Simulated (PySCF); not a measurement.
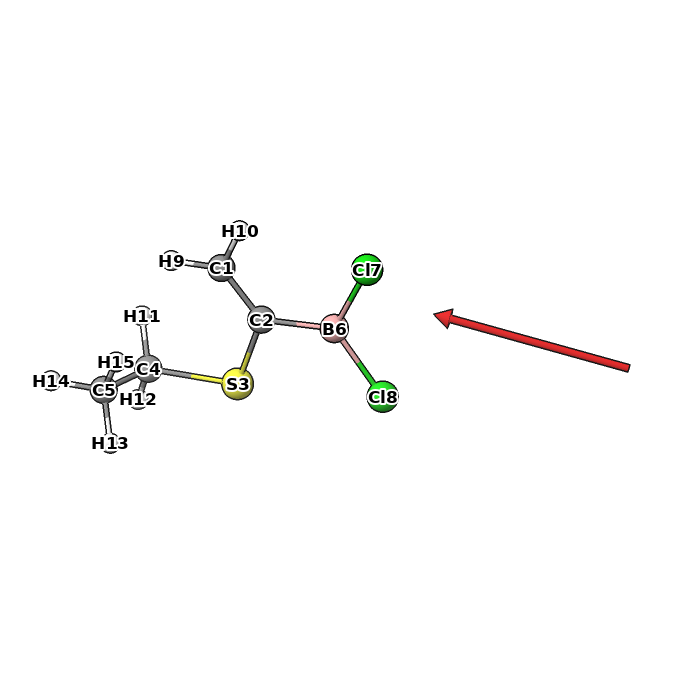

The arrow beside the molecule shows the direction of the dipole moment, from the negative to the positive end (its length means nothing). The computed structure is the end point of a GFN2-xTB optimisation. No frequency run is at hand to confirm it as a minimum. Properties computed with CAM-B3LYP/def2-SVPD, gas phase (PySCF 2.14.0).

Q: How large is the dipole moment?

A: 2.73 D; it points from the side of Cl8 to the side of H14 (the outermost atoms at the two ends).

The geometry is semi-empirical. Around B such bond lengths and angles can be off by a tenth of an ångström or more and by several degrees, and values that hang on the shape move with them.

Timing: the TDDFT CAM-B3LYP/def2-SVPD run behind this (15 atoms in its input) took 2 min on one thread of Arm Neoverse N1, with a peak memory of 1 GiB. The host was shared with other jobs.
